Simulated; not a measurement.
# Zn/BeO/Ru: predicting the conductance of a thicker barrier

**Method.** Plane waves with PAW datasets, PBE. Interfaces are relaxed in a short slab (with D3(BJ) where the barrier is layered), set between ideal electrode layers that go on as semi-infinite leads, and the zero-bias conductance G at 300 K comes from T(E) on a typed mesh. The error is the largest of the program's estimates from energy step, mesh, the leads' potential steps and neutrality; its separate bound for narrow resonances between the energies solved isn't counted and can be far larger. The lower electrode is Zn (hcp 0001), the upper Ru (hcp 0001) and the barrier BeO (wurtzite 0001), on a net of side 2.685 Å; d is the distance between the electrodes' last planes.

The runs shown:

```tsv
planes in the barrier	d (Å)	G (S/m²)	error (%)	lead step (meV)
4	7.51	2.31e13	34	31
8	11.94	2.90e11	33	31
```

Task: A further run has 12 planes, d = 16.37 Å. Fit G ∝ exp(−βd) to the rows shown and predict its conductance.

**Worked fit.** Through two points, β = ln(2.31e13 / 2.90e11) / (11.94 − 7.51) = 4.38 / 4.43 = 0.988 Å⁻¹. From the last point shown, G = 2.90e11 × exp(−0.988 × 4.43) = 3.64e9 S/m².

Check: The run gave 5.82e9 S/m², with an error estimate of 38 % and a lead step of 31 meV. The prediction is 0.627 times that, too low by 37 %. That lies within the runs' own error estimates, carried through the fit.

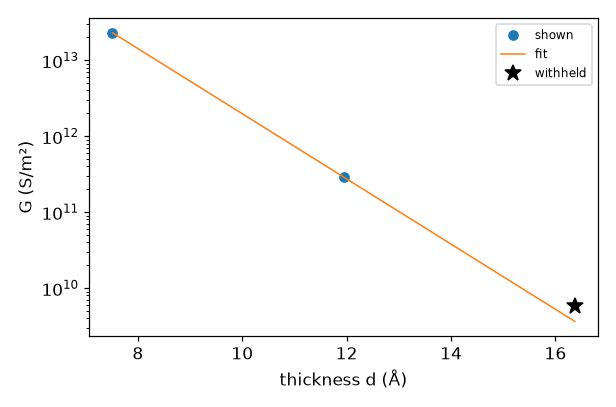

Fit and withheld run.

**Limits.** The interfaces are ideal, one cell wide, strained to a common net and relaxed from one registry with their symmetry kept. PBE's gaps are too small, so true decay constants are likely larger where the Fermi level lies deep in a gap. No spin-orbit coupling, phonons, disorder or image charges enter. The rows shown are chosen by tests on error estimates (under 100 to 120 %), lead steps (under 150 meV, though the program warns over 25), intact interfaces and, for fits, a steady trend in the rows shown; the data set holds 414 series of this kind, and not all pass.

Wall times in the study that this comes from, which may hold more runs than are used here (PBE, cutoff 420 eV), all on 4 threads of Arm Neoverse V2, shared host:

| run | formula | atoms | k-mesh | wall time |
| --- | --- | --- | --- | --- |
| cell relaxation | Zn | 2 | 18×18×6 | 3.5 s |
| cell relaxation | Ru | 2 | 18×18×7 | 3.1 s |
| relaxation of atoms | BeZnRuO | 16 | 12×12×1 | 70 s |
| SCF and transmission | Be2Zn11Ru11O2 | 26 | 12×12×1 | 2.6 min |
| SCF and transmission | Be4Zn11Ru11O4 | 30 | 12×12×1 | 3.7 min |
| SCF and transmission | Be6Zn11Ru11O6 | 34 | 12×12×1 | 3.4 min |

[Logs are printed without paths, hosts, clocks, repeated set-up lines and the standing remarks that a program may print on its own settings, such as how far it seeks lower states.]
